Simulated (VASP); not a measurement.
# Y on the Ni site in Ni, part 3 of 4

How easily does Y on the Ni site form in Ni? The host is relaxed first, then a supercell is run with and without the defect.

VASP 6.6.1, plane waves and PAW; the level of theory is named at each step.

So far. Step 2 (Relax the host again, on a new basis): The start already met the threshold, so nothing moved. Step 3 (The perfect supercell): The host is treated as a metal, as its relaxation found a gap under 0.3 eV or none, and only the neutral defect is run.

**4. Reference Y**

This step: PBEsol; plane waves and PAW (Y_sv) (VASP 6.6.1).

System of this step: Y. It takes space group P6_3/mmc (No. 194, hexagonal). The conventional cell has a = 3.650 Å, b = 3.650 Å, c = 5.734 Å, α = 90.00°, β = 90.00°, γ = 120.00°. Nearest to Y lie 12 Y at 3.56 to 3.65 Å.

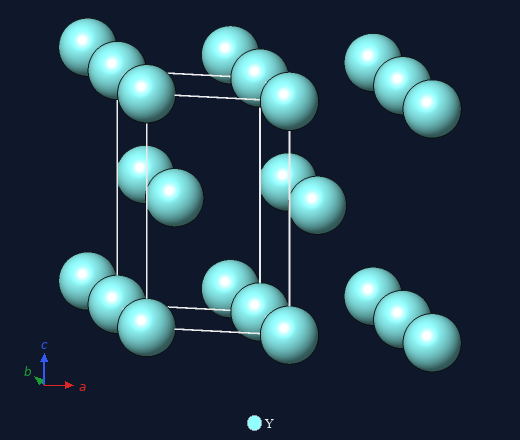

The cell of this step (yttrium teal). 2×2×1 cells are drawn. Some periodic images of atoms are drawn too.

The reference for Y is its crystal, relaxed at the cutoff of the large cell.

Contents of INCAR:

```
SYSTEM = Y
PREC = Normal
ENCUT = 300
EDIFF = 1E-05
NELM = 120
ISMEAR = 1
SIGMA = 0.1
LREAL = Auto
ALGO = Fast
GGA = PS
NBANDS = 17
LASPH = .TRUE.
LORBIT = 11
LWAVE = .FALSE.
LCHARG = .FALSE.
KPAR = 8
IBRION = 2
NSW = 25
ISIF = 3
EDIFFG = -0.02
POTIM = 0.4
```

Contents of POSCAR:

```
Y
1.0
    3.6500000000      0.0000000000      0.0000000000
   -1.8250000000      3.1609927238      0.0000000000
    0.0000000000      0.0000000000      5.7341500000
Y
2
Direct
    0.0000000000      0.0000000000      0.0000000000
    0.3333333333      0.6666666667      0.5000000000
```

Contents of KPOINTS:

```
Automatic mesh
0
Gamma
8 8 5
0 0 0
```

The projector-augmented-wave data sets are Y_sv (PBE family, release 64).

Started as:

```bash
mpirun -np 8 vasp_std
```

The log of the run:

```text
[banner, memory and clock lines left out]
running    8 mpi-ranks, on    1 nodes
 distrk:  each k-point on    1 cores,    8 groups
 distr:  one band on    1 cores,    1 groups

 POSCAR found type information on POSCAR Y
 POSCAR found :  1 types and       2 ions
 [... a notice as in an earlier step ...]

|                                                                             |
|               ----> ADVICE to this user running VASP <----                  |
|                                                                             |
|     You have a (more or less) 'small supercell' and for smaller cells       |
|     it is recommended to use the reciprocal-space projection scheme!        |
|     The real-space optimization is not efficient for small cells and it     |
|     is also less accurate ...                                               |
|     Therefore, set LREAL=.FALSE. in the INCAR file.                         |
|                                                                             |

 [... a notice as in an earlier step ...]

 LDA part: xc-table for (Slater+PW92), standard interpolation
 POSCAR, INCAR and KPOINTS ok, starting setup
 FFT: planning ... GRIDC
 FFT: planning ... GRID_SOFT
 FFT: planning ... GRID
 WAVECAR not read
 entering main loop
       N       E                     dE             d eps       ncg     rms          rms(c)
DAV:   1     0.577439385646E+02    0.57744E+02   -0.87487E+03  1060   0.837E+02
DAV:   2    -0.924242560715E+01   -0.66986E+02   -0.66015E+02  1306   0.198E+02
DAV:   3    -0.139587304452E+02   -0.47163E+01   -0.47045E+01  1720   0.326E+01
DAV:   4    -0.140774926315E+02   -0.11876E+00   -0.11869E+00  1260   0.536E+00
DAV:   5    -0.140805787992E+02   -0.30862E-02   -0.30859E-02  1492   0.686E-01    0.332E+01
RMM:   6    -0.136811585947E+02    0.39942E+00   -0.43866E-01  1076   0.380E+00    0.207E+01
RMM:   7    -0.136096108537E+02    0.71548E-01   -0.11205E+00  1177   0.595E+00    0.179E+00
RMM:   8    -0.135897789601E+02    0.19832E-01   -0.15055E-01  1104   0.238E+00    0.797E-01
RMM:   9    -0.135916091287E+02   -0.18302E-02   -0.26939E-02  1341   0.726E-01    0.633E-01
RMM:  10    -0.135938750151E+02   -0.22659E-02   -0.99184E-03  1465   0.359E-01    0.196E+00
RMM:  11    -0.135916678666E+02    0.22071E-02   -0.28445E-03  1253   0.415E-01    0.128E-01
RMM:  12    -0.135917908730E+02   -0.12301E-03   -0.65698E-04  1404   0.144E-01    0.325E-01
RMM:  13    -0.135917692532E+02    0.21620E-04   -0.28595E-04  1267   0.728E-02    0.131E-01
RMM:  14    -0.135917684925E+02    0.76070E-06   -0.12905E-04  1139   0.569E-02    0.342E-02
RMM:  15    -0.135917723941E+02   -0.39015E-05   -0.65701E-05   971   0.340E-02
   1 F= -.13591772E+02 E0= -.13590543E+02  d E =-.135918E+02
 curvature:   0.00 expect dE= 0.000E+00 dE for cont linesearch  0.000E+00
 trial: gam= 0.00000 g(F)=  0.190E-47 g(S)=  0.555E-01 ort = 0.000E+00 (trialstep = 0.100E+01)
 search vector abs. value=  0.555E-01
 bond charge predicted
       N       E                     dE             d eps       ncg     rms          rms(c)
DAV:   1    -0.141917527490E+02   -0.59998E+00   -0.11694E+01  1587   0.216E+01    0.529E+00
RMM:   2    -0.136690991172E+02    0.52265E+00   -0.86999E-01  1105   0.654E+00    0.259E+00
RMM:   3    -0.135667771653E+02    0.10232E+00   -0.12695E+00  1176   0.628E+00    0.230E+00
RMM:   4    -0.135913365606E+02   -0.24559E-01   -0.17326E-01  1259   0.228E+00    0.516E-01
RMM:   5    -0.136071403240E+02   -0.15804E-01   -0.76454E-02  1423   0.100E+00    0.427E-01
RMM:   6    -0.136181557563E+02   -0.11015E-01   -0.27735E-02  1458   0.609E-01    0.127E-01
RMM:   7    -0.136213798322E+02   -0.32241E-02   -0.16841E-02  1472   0.374E-01    0.154E-01
RMM:   8    -0.136218330998E+02   -0.45327E-03   -0.33761E-03  1396   0.210E-01    0.699E-02
RMM:   9    -0.136219666195E+02   -0.13352E-03   -0.12055E-03  1290   0.108E-01    0.949E-02
RMM:  10    -0.136220064980E+02   -0.39879E-04   -0.37341E-04  1102   0.659E-02    0.964E-02
RMM:  11    -0.136220658913E+02   -0.59393E-04   -0.23698E-04  1099   0.507E-02    0.150E-01
RMM:  12    -0.136221438348E+02   -0.77943E-04   -0.14522E-04  1129   0.603E-02    0.244E-01
RMM:  13    -0.136221654885E+02   -0.21654E-04   -0.62242E-05   938   0.305E-02    0.277E-01
RMM:  14    -0.136221217565E+02    0.43732E-04   -0.24129E-05   791   0.326E-02    0.200E-01
RMM:  15    -0.136220998577E+02    0.21899E-04   -0.24509E-05   827   0.368E-02    0.134E-01
RMM:  16    -0.136220820714E+02    0.17786E-04   -0.24929E-05   819   0.395E-02    0.845E-02
RMM:  17    -0.136220789587E+02    0.31127E-05   -0.14502E-05   757   0.284E-02
   2 F= -.13622079E+02 E0= -.13620443E+02  d E =-.303066E-01
[...]
3 F= -.13621883E+02 E0= -.13620261E+02  d E =-.301109E-01
[...]
4 F= -.13621970E+02 E0= -.13620339E+02  d E =-.862340E-04
[...]
5 F= -.13622101E+02 E0= -.13620453E+02  d E =-.217909E-03
 curvature:  -0.20 expect dE=-0.434E-04 dE for cont linesearch -0.407E-04
 ZBRENT: increasing intervall
 opt :   6.9646  next Energy=   -13.622246 (dE=-0.362E-03)
 bond charge predicted
       N       E                     dE             d eps       ncg     rms          rms(c)
DAV:   1    -0.136240793742E+02   -0.19803E-02   -0.42920E-02  1360   0.135E+00    0.304E-01
RMM:   2    -0.136223725027E+02    0.17069E-02   -0.36621E-03  1126   0.422E-01    0.148E-01
RMM:   3    -0.136219812057E+02    0.39130E-03   -0.40923E-03  1150   0.356E-01    0.129E-01
RMM:   4    -0.136220671423E+02   -0.85937E-04   -0.70805E-04  1324   0.144E-01    0.624E-02
RMM:   5    -0.136221293028E+02   -0.62161E-04   -0.21187E-04  1140   0.570E-02    0.377E-02
RMM:   6    -0.136221892663E+02   -0.59963E-04   -0.13453E-04  1012   0.426E-02    0.176E-02
RMM:   7    -0.136221987775E+02   -0.95112E-05   -0.66079E-05   812   0.273E-02
   6 F= -.13622199E+02 E0= -.13620520E+02  d E =-.315455E-03
 curvature:  -0.71 expect dE=-0.882E-06 dE for cont linesearch -0.870E-07
 trial: gam= 0.00382 g(F)=  0.238E-48 g(S)=  0.123E-05 ort =-0.134E-05 (trialstep = 0.219E+01)
 search vector abs. value=  0.122E-05
 reached required accuracy - stopping structural energy minimisation
```

The job ended after 12 s (8 MPI ranks of AMD EPYC 9R45, shared host; peak memory 0.91 GiB).

From OUTCAR (step 4):

```text
  LATTYP: Found a hexagonal cell.
 ALAT       =     3.6500000000
 C/A-ratio  =     1.5710000000

 Subroutine GETGRP returns: Found 24 space group operations
 (whereof 12 operations were pure point group operations)

The static configuration has the point symmetry D_3h.
 The point group associated with its full space group is D_6h.

 Found     30 irreducible k-points:

   k-points           NKPTS =     30   k-points in BZ     NKDIM =     30   number of bands    NBANDS=     17

   dimension x,y,z NGX =    16 NGY =   16 NGZ =   24
   dimension x,y,z NGXF=    32 NGYF=   32 NGZF=   48

   ENCUT  =  300.0 eV  22.05 Ry    4.70 a.u.   5.15  5.15  8.10*2*pi/ulx,y,z

   NELECT =      22.0000    total number of electrons

 E-fermi :   3.1188

 k-point     1 :       0.0000    0.0000    0.0000
  band No.  band energies     occupation
    ...
      6     -19.0062      2.00000
      7     -19.0062      2.00000
      8     -18.9628      2.00000
      9      -1.6338      2.00000
     10       1.2011      2.00000
     11       4.2481     -0.00000
     12       4.9281     -0.00000
     13       4.9281     -0.00000
     14       5.2845      0.00000
     15       5.5841      0.00000
    ...

 k-point     2 :       0.1250    0.0000    0.0000
  band No.  band energies     occupation
    ...
      6     -19.0751      2.00000
      7     -19.0145      2.00000
      8     -18.9787      2.00000
      9      -1.2861      2.00000
     10       1.5199      2.00000
     11       3.8652     -0.00000
     12       4.2670     -0.00000
     13       5.2242      0.00000
     14       5.2556      0.00000
     15       5.6375      0.00000
    ...

  Total       -0.0035298     -0.0035298      0.0062499      0.0000000     -0.0000000      0.0000000
  in kB       -0.0908422     -0.0908422      0.1608454      0.0000000     -0.0000000      0.0000000
  external PRESSURE =      -0.0069464 kB  Pullay stress =       0.0000000 kB

  energy-cutoff  :      300.00
  volume of cell :       62.25
      direct lattice vectors                 reciprocal lattice vectors
     3.582695436  0.000000000  0.000000000     0.279119456  0.161149693 -0.000000000
    -1.791347718  3.102705262 -0.000000000     0.000000000  0.322299386 -0.000000000
     0.000000000  0.000000000  5.600440693    -0.000000000 -0.000000000  0.178557377

 POSITION                                       TOTAL-FORCE (eV/Angst)
 -----------------------------------------------------------------------------------
      3.58270      0.00000      0.00000         0.000000      0.000000      0.000000
     -0.00000      2.06847      2.80022        -0.000000     -0.000000     -0.000000
 -----------------------------------------------------------------------------------
    total drift:                                0.000000     -0.000000     -0.000000

  FREE ENERGIE OF THE ION-ELECTRON SYSTEM (eV)
  ---------------------------------------------------
  free  energy   TOTEN  =       -13.6221987775 eV

  energy  without entropy=      -13.6171609495  energy(sigma->0) =      -13.62051950

 total charge
# of ion       s       p       d       f       tot
--------------------------------------------------
    1        2.290   6.231   0.973   0.008   9.502
    2        2.290   6.231   0.973   0.008   9.502
--------------------------------------------------
tot          4.580  12.462   1.946   0.015  19.004

[... 1 part as in an earlier step ...]

[... 7 further parts left out ...]
```

CONTCAR:

```
Y
   1.00000000000000
     3.5826954361590220    0.0000000000000000    0.0000000000000000
    -1.7913477180795110    3.1027052617237980   -0.0000000000000000
     0.0000000000000000    0.0000000000000000    5.6004406933967559
  Y
     2
Direct
     1.0000000000000000    0.0000000000000000    0.0000000000000000
     0.3333333332999970    0.6666666667000030    0.5000000000000000
```

The k-mesh is coarse for a metal. The run keeps the 24 symmetry operations of its start, so it cannot find a distortion of lower symmetry.

Step by step:

```
step  energy less that of the first step (eV)  largest force (eV/Å)  pressure (GPa)  volume (Å³)
   1                                   0.0000                0.0000           -2.36        66.16
   2                                  -0.0303                0.0000            0.14        62.49
   3                                  -0.0301                0.0000           -0.31        62.63
   4                                  -0.0302                0.0000           -0.20        62.57
   5                                  -0.0303                0.0000           -0.16        62.47
   6                                  -0.0304                0.0000            0.00        62.25
```

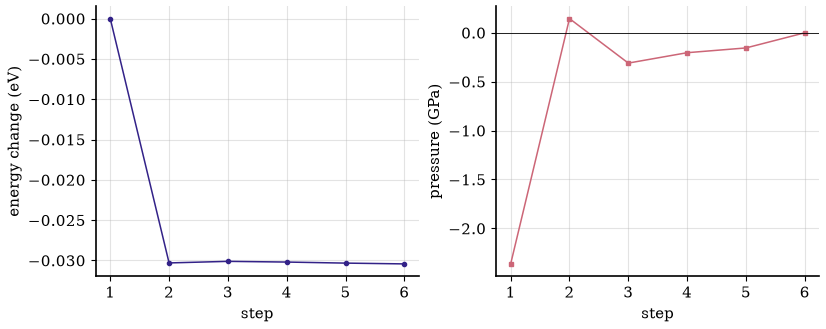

Energy and pressure along the relaxation.

```
conventional cell, symmetrised  before  after  change
                         a (Å)   3.650  3.583  -1.8 %
                         b (Å)   3.650  3.583  -1.8 %
                         c (Å)   5.734  5.600  -2.3 %
              volume (Å³/atom)   33.08  31.13  -5.9 %
```

Final coordinates:

```
Y
1.0
     3.58270    0.00000    0.00000
    -1.79135    3.10271    0.00000
     0.00000    0.00000    5.60044
Y
2
Direct
  0.00000 0.00000 0.00000
  0.33333 0.66667 0.50000
```

Numbers from this step:

```
electronic steps        : 58
electrons               : 22
free energy (TOTEN)     : -13.62 eV
energy at zero smearing : -13.62 eV
Fermi energy            : 3.119 eV
```

The run ended after 6 ionic steps, 0.030 eV below its first step, once forces and stress met EDIFFG = -0.02.

Energy at zero smearing: -13.62052 eV.

[end of part 3 of 4]

[Lines on the potential files, build, host, timing and source positions are cut from VASP's logs without a mark.]

[Logs are printed without paths, hosts, clocks, repeated set-up lines and the standing remarks that a program may print on its own settings, such as how far it seeks lower states.]

[Hosts, paths, dates, database ids (printed as entryN), source tags and the programs' standing remarks are cut or masked in the printed files.]

[Runs that stopped without an error message from VASP are left out.]

[In band tables of VASP the shares of atoms and orbitals are scaled to a sum of 1 inside the atoms' spheres.]
